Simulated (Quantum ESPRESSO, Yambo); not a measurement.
A series of runs on ZrSe2 (1T monolayer).

The cell holds 3 atoms: 1 Zr and 2 Se. Its edges and angles: a = 3.808 Å, b = 3.808 Å, c = 16.000 Å, α = 90.0°, β = 90.0°, γ = 120.0°. Vacuum lies along c.

```xyz
3
Lattice="3.8082 0.0000 0.0000 -1.9041 3.2980 0.0000 0.0000 0.0000 16.0000" Properties=species:S:1:pos:R:3
Zr    0.0000    0.0000    8.0000
Se    0.0000    2.1987    9.5766
Se    1.9041    1.0993    6.4234
```

The structure was relaxed with PBE. The runs that relaxed it are not among those shown.

Bethe-Salpeter runs on one mesh (6×6×1) under biaxial strain per length, each on levels shifted by its own G0W0 run. Program: Yambo 5.3.0.

| run | strain (%) | binding (eV) | lowest exciton (eV) |
| --- | --- | --- | --- |
| -2 % | -2 | 0.639 | 1.479 |
| +0 % | 0 | 0.705 | 1.560 |
| +2 % | 2 | 0.756 | 1.621 |

Q: Fit the last column against the strain by a straight line and predict the withheld run, -1 % (strain = -1). How good is the prediction?

Least squares: the means are x = 0 and y = 1.553 eV; Σ(x − x̄)(y − ȳ) = 0.285 and Σ(x − x̄)² = 8, so the slope is 0.03562.

lowest exciton: 1.553 +0.0356 x eV, with an r.m.s. residual of 0.005 eV. It predicts 1.517 eV; the run gave 1.521 eV, a miss of +0.004 eV, 3 % of the range of the series. The prediction is good.

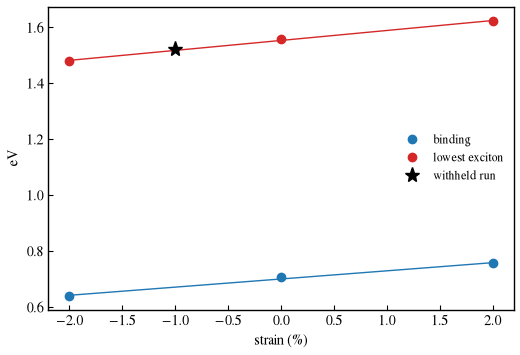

The fit and the withheld run.

At zero strain the line moves by +36 meV per % and the binding by +29, so the direct gap moves by their sum, +65. One mesh does not settle the size of the binding.

Limits: not at the basis limit; no spin-orbit coupling.

Wall times in the study that this comes from, which may hold more runs than are used here (PBE, ZrSe2, 3 atoms, cutoff 104 Ry), on shared hosts:

| program | run | k-mesh | bands | hardware | runs | wall time |
| --- | --- | --- | --- | --- | --- | --- |
| Quantum ESPRESSO's pw.x | SCF | 9×9×1 | – | 8 MPI ranks of AMD EPYC 7R43 (Zen 3) | 4 | 39 to 75 s each |
| Quantum ESPRESSO's pw.x | states at fixed density | 6×6×1 | 124 | 8 MPI ranks of AMD EPYC 7R43 (Zen 3) | 4 | 26 to 38 s each |

Each time is that of one step. Some steps read the files of earlier runs, which need not all be listed here.

[Paths, hosts, dates, memory and timing lines, banners, echoed tables and standing remarks are left out of the program output.]

[Logs are printed without paths, hosts, clocks, repeated set-up lines and the standing remarks that a program may print on its own settings, such as how far it seeks lower states.]

[Runs of the session that timed out or met a known fault of the program may be left out.]

[Hosts, paths, dates, database ids (printed as entryN), source tags and the programs' standing remarks are cut or masked in the printed files.]

[This study's Quantum ESPRESSO runs used version 7.5.]
